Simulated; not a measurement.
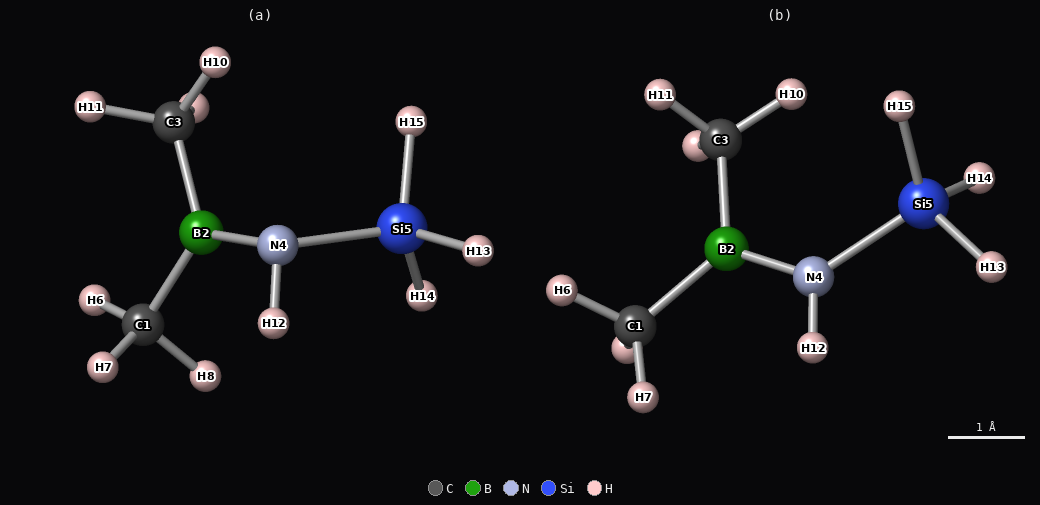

The structure of C2H10BNSi (coarse preliminary run) before (left) and after (right) a relaxation, at one scale.

Style: ball-and-stick. Shown at a tilt.

The start comes from a force field.

Level of theory: RKS PBE-D4/def2-SVP. (force threshold 0.03 eV/Å; at most 200 steps)

### What changed between the two?

Over 17 accepted moves (19 points after the start) the energy falls by 22.3 kcal/mol. Largest force component: 2.8 eV/Å at the start, 0.018 eV/Å at the end. The line search rejected the trial steps at points 8, 17 of the run, counted from 0. An H atom moves most after the best rigid fit: 1.64 Å. By element the largest moves are H 1.64 Å, N 0.83 Å, C 0.61 Å, Si 0.44 Å, B 0.33 Å. Among the contacts that change: B–N 1.580 → 1.425 Å, H–Si 1.454 → 1.505 Å, C–H 1.162 → 1.113 Å, C–H 1.071 → 1.110 Å. Among the angles between lasting bonds that change: B–N–Si 106.4° → 127.7°, B–N–H 103.4° → 116.7°, Si–N–H 104.4° → 115.6°. Among other motions, groups turn about B–C by about 55°. The run took of the order of 120 core-seconds on a shared host.
